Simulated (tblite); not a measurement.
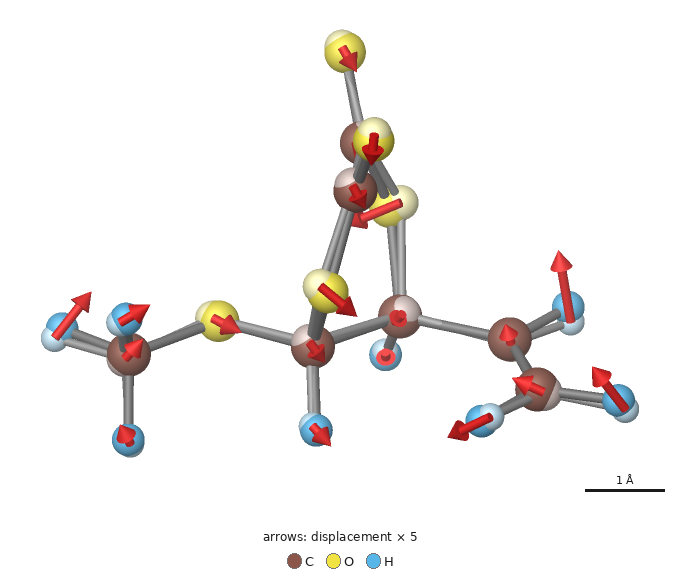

A relaxation of C$_{7}$H$_{8}$O$_{5}$. The starting structure is drawn faded, the final one solid; red arrows show the displacements, 5 times their true length. The two geometries are superimposed by the best rigid fit.

The picture is a ball-and-stick view, seen face on.

The calculation used tblite 0.8.0, GFN2-xTB geometry optimisation, gas phase. 

### What happened in the run?

After 74 geometry steps the energy has fallen by 6.72 kcal/mol. The atom that moves furthest after the best rigid fit is an H atom (0.20 Å). Largest moves by element: H 0.20 Å, O 0.16 Å, C 0.09 Å. Some distances before and after: C–O 1.432 → 1.382 Å, C–O 1.230 → 1.193 Å, C–C 1.353 → 1.319 Å, C–C 1.558 → 1.531 Å. Among the angles between lasting bonds that change: C–C–H 116.6° → 120.8°, C–C–C 119.3° → 115.4°, O–C–H 108.2° → 104.7°. The run took 0.62 s on 1 thread of Arm Neoverse V1, with other jobs on the host.
